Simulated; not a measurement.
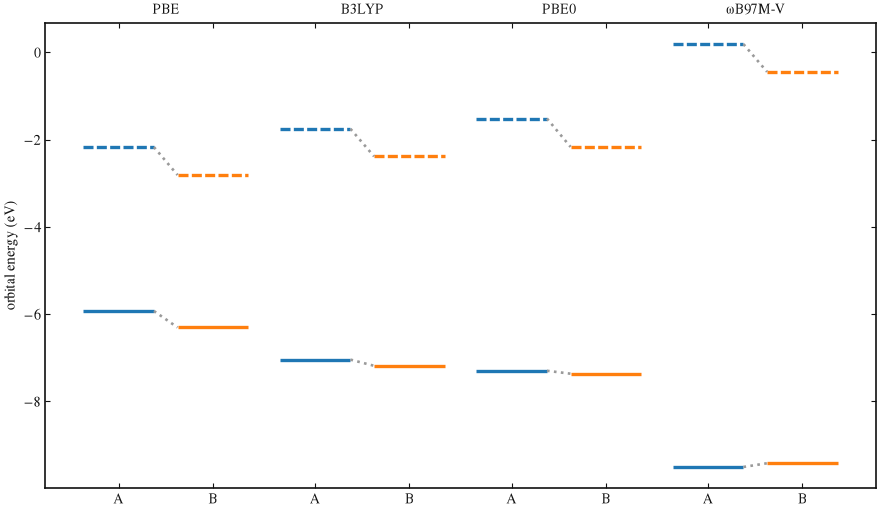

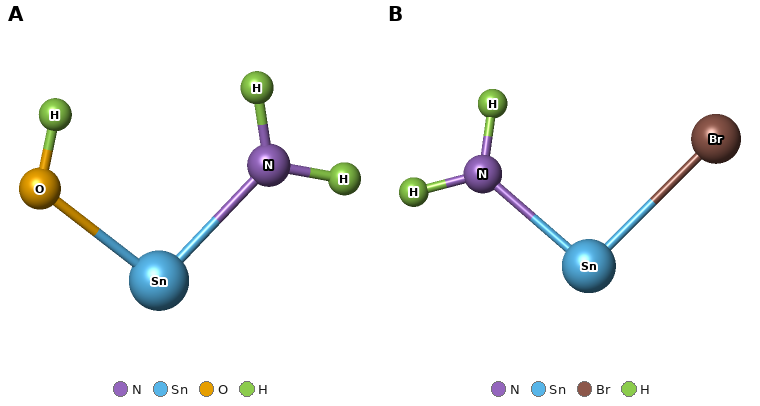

One change: A, SnNH₃O (SMILES [NH2][Sn][OH]), becomes B, SnNH₂Br (SMILES [NH2][Sn][Br]). OH on Sn is replaced by Br. HOMO (solid) and LUMO (dashed) computed in def2-TZVPP at PBE0-D4/def2-TZVP geometries, both minima by their frequencies, gas phase. Empty levels above zero depend strongly on the basis.

### What does the change do to HOMO and LUMO?

PBE: the HOMO falls by 0.38 eV, the LUMO falls by 0.64 eV, and the separation goes from 3.76 to 3.49 eV. B3LYP: the HOMO falls by 0.14 eV, the LUMO falls by 0.63 eV, and the separation goes from 5.29 to 4.80 eV. PBE0: the HOMO falls by 0.07 eV, the LUMO falls by 0.65 eV, and the separation goes from 5.78 to 5.20 eV. ωB97M-V: the HOMO rises by 0.08 eV, the LUMO falls by 0.64 eV, and the separation goes from 9.69 to 8.97 eV.

### Do the functionals agree on the effect?

Not on every direction; the HOMO shift lies between −0.38 and 0.08 eV and the LUMO shift between −0.65 and −0.63 eV, while the separations themselves differ by up to 5.9 eV between functionals.

Known limits of this run: core potentials past krypton; spin-orbit coupling is left out, and with Sn it can shift these values.
